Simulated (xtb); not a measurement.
# GFN1-xTB run of CH4O3Si (SMILES O=CO[SiH2]O)

Aim: the vertical singlet–triplet gap of CH4O3Si at GFN1-xTB, from 2 runs. 

The calculation is run with xtb 6.7.1.

12 further runs of the same task are left out: 12 set aside as unsound or not needed.

## 1. Starting point

CH4O3Si: 9 atoms, total charge 0, spin state singlet. SMILES: `O=CO[SiH2]O`. Geometry: relaxed at GFN2-xTB. This is one conformer, not always the lowest.

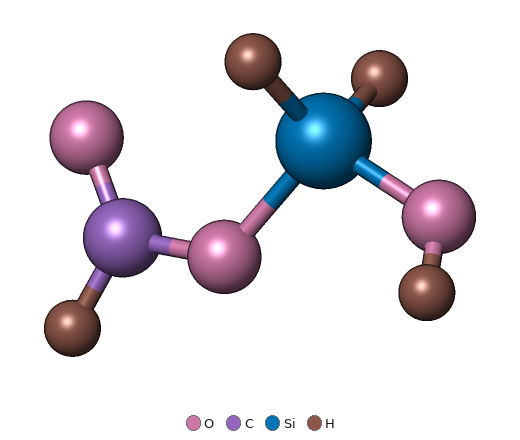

Viewed from a chosen angle; oxygen pink, carbon purple, silicon blue, hydrogen brown.

## 2. Energy and forces at GFN1-xTB

The input, .CHRG:

```
0
```

The input, .UHF:

```
0
```

The input, struc.xyz:

```xyz
9

O      0.56438     2.21630     0.25199
C     -0.22027     1.51847     0.81901
O     -0.45076     0.25769     0.56069
Si     0.34125    -0.61666    -0.63470
O     -0.42700    -2.03415    -0.64096
H     -0.85882     1.87060     1.65017
H      0.08555    -0.03990    -1.93851
H      1.73255    -0.72807    -0.21886
H     -0.76687    -2.44428     0.15117
```

On the command line:

```
xtb struc.xyz --gfn1 --json --grad --parallel 1 > xtb.out 2> xtb.err
```

The program printed:

```text
* xtb version 6.7.1
[...]
[WARNING] Please study the warnings concerning your input carefully
-1- prog_main_parseArguments: The use of '--gfn1' is discouraged, please use '--gfn 1' next time
########################################################################
[...]
          :  # basis functions                  34          :
[...]
          :  # electrons                        30          :
[...]
          :  Hamiltonian                  GFN1-xTB          :
[...]
          :  net charge                          0          :
          :  unpaired electrons                  0          :
[...]
   *** convergence criteria satisfied after 11 iterations ***
[...]
         ::                     SUMMARY                     ::
         :::::::::::::::::::::::::::::::::::::::::::::::::::::
         :: total energy             -20.380723272136 Eh    ::
         :: gradient norm              0.033268651874 Eh/a0 ::
         :: HOMO-LUMO gap              5.097129972879 eV    ::
         ::.................................................::
         :: SCC energy               -20.524589607742 Eh    ::
         :: -> electrostatic           0.112612727739 Eh    ::
         :: repulsion energy           0.146391031135 Eh    ::
         :: dispersion energy         -0.002524695528 Eh    ::
         :: halogen bond corr.         0.000000000000 Eh    ::
         :: add. restraining           0.000000000000 Eh    ::
         :: total charge               0.000000000000 e     ::
         :::::::::::::::::::::::::::::::::::::::::::::::::::::
[...]
        15        2.0000           -0.4535959             -12.3430 (HOMO)
        16                         -0.2662799              -7.2458 (LUMO)
[...]
     #   Z sym  total        # sym  WBO       # sym  WBO       # sym  WBO
 ---------------------------------------------------------------------------
     1   8 O    1.998 --     2 C    1.758     3 O    0.130
     2   6 C    3.831 --     1 O    1.758     3 O    1.106     6 H    0.930
     3   8 O    2.366 --     2 C    1.106     4 Si   1.087     1 O    0.130
     4  14 Si   4.509 --     5 O    1.401     3 O    1.087     7 H    0.945
                             8 H    0.943
     5   8 O    2.258 --     4 Si   1.401     9 H    0.822
     6   1 H    1.012 --     2 C    0.930
     7   1 H    0.995 --     4 Si   0.945
     8   1 H    0.994 --     4 Si   0.943
     9   1 H    0.864 --     5 O    0.822
 ---------------------------------------------------------------------------
[...]
          | TOTAL ENERGY              -20.380723272136 Eh   |
          | GRADIENT NORM               0.033268651874 Eh/α |
          | HOMO-LUMO GAP               5.097129972879 eV   |
           -------------------------------------------------
[...]
```

Standard error:

```text
normal termination of xtb
```

Run time: 0.029 s. Hardware: 1 thread of Intel Xeon Platinum 8375C at 2.90GHz (Ice Lake), shared host.

## 3. The triplet at the same level

The input, start.xyz:

```xyz
9
CH4O3Si
O      0.56438000     2.21630000     0.25199000
C     -0.22027000     1.51847000     0.81901000
O     -0.45076000     0.25769000     0.56069000
Si     0.34125000    -0.61666000    -0.63470000
O     -0.42700000    -2.03415000    -0.64096000
H     -0.85882000     1.87060000     1.65017000
H      0.08555000    -0.03990000    -1.93851000
H      1.73255000    -0.72807000    -0.21886000
H     -0.76687000    -2.44428000     0.15117000
```

On the command line:

```
xtb start.xyz --grad -u 2 --json --gfn 1 > out.txt
```

The program printed:

```text
* xtb version 6.7.1
[...]
          :  # basis functions                  34          :
[...]
          :  # electrons                        30          :
[...]
          :  Hamiltonian                  GFN1-xTB          :
[...]
          :  net charge                          0          :
          :  unpaired electrons                  2          :
[...]
   *** convergence criteria satisfied after 27 iterations ***
[...]
         ::                     SUMMARY                     ::
         :::::::::::::::::::::::::::::::::::::::::::::::::::::
         :: total energy             -20.164350769871 Eh    ::
         :: gradient norm              0.235351727178 Eh/a0 ::
         :: HOMO-LUMO gap              1.661497058138 eV    ::
         ::.................................................::
         :: SCC energy               -20.308217105477 Eh    ::
         :: -> electrostatic           0.098159154055 Eh    ::
         :: repulsion energy           0.146391031135 Eh    ::
         :: dispersion energy         -0.002524695528 Eh    ::
         :: halogen bond corr.         0.000000000000 Eh    ::
         :: add. restraining           0.000000000000 Eh    ::
         :: total charge               0.000000000000 e     ::
         :::::::::::::::::::::::::::::::::::::::::::::::::::::
[...]
        16        1.0000           -0.2202464              -5.9932 (HOMO)
        17                         -0.1591875              -4.3317 (LUMO)
[...]
     #   Z sym  total        # sym  WBO       # sym  WBO       # sym  WBO
 ---------------------------------------------------------------------------
     1   8 O    1.756 --     2 C    1.484     6 H    0.108
     2   6 C    3.270 --     1 O    1.484     3 O    0.971     6 H    0.736
     3   8 O    2.328 --     4 Si   1.214     2 C    0.971
     4  14 Si   4.499 --     5 O    1.389     3 O    1.214     7 H    0.866
                             8 H    0.861
     5   8 O    2.250 --     4 Si   1.389     9 H    0.821
     6   1 H    0.885 --     2 C    0.736     1 O    0.108
     7   1 H    0.906 --     4 Si   0.866
     8   1 H    0.905 --     4 Si   0.861
     9   1 H    0.864 --     5 O    0.821
 ---------------------------------------------------------------------------
[...]
          | TOTAL ENERGY              -20.164350769871 Eh   |
          | GRADIENT NORM               0.235351727178 Eh/α |
          | HOMO-LUMO GAP               1.661497058138 eV   |
           -------------------------------------------------
[...]
```

Standard error:

```text
normal termination of xtb
```

Run time: 0.033 s. Hardware: 1 thread of Intel Xeon Platinum 8375C at 2.90GHz (Ice Lake), shared host.

## 4. What came out

Level: GFN1-xTB.

```
                                        quantity         value
                           singlet: total energy  -20.38072 Eh
                          singlet: dipole moment        4.14 D
                            singlet: HOMO energy     -12.34 eV
                            singlet: LUMO energy      -7.25 eV
                          singlet: HOMO–LUMO gap       5.10 eV
                      singlet: dispersion energy  -6.63 kJ/mol
               singlet: largest force on an atom    1.154 eV/Å
                           triplet: total energy  -20.16435 Eh
                          triplet: dipole moment        3.71 D
            triplet: HOMO energy (partly filled)      -5.99 eV
                            triplet: LUMO energy      -4.33 eV
                      triplet: dispersion energy  -6.63 kJ/mol
               triplet: largest force on an atom    8.887 eV/Å
vertical energy of the triplet above the singlet      5.888 eV
```

The method runs without spin polarisation, so open shells lack the exchange term that lowers high spin: such gaps come out too high and can have the wrong sign. The largest force (singlet) is 1.15 eV/Å: the shape isn't a stationary point for this species at this level. At this shape the triplet lies 5.89 eV (136 kcal/mol) above the singlet. Mulliken charges (singlet) run from -0.50 on O1 to +0.59 on C2. Mulliken charges (triplet) run from -0.50 on O5 to +0.50 on Si4.
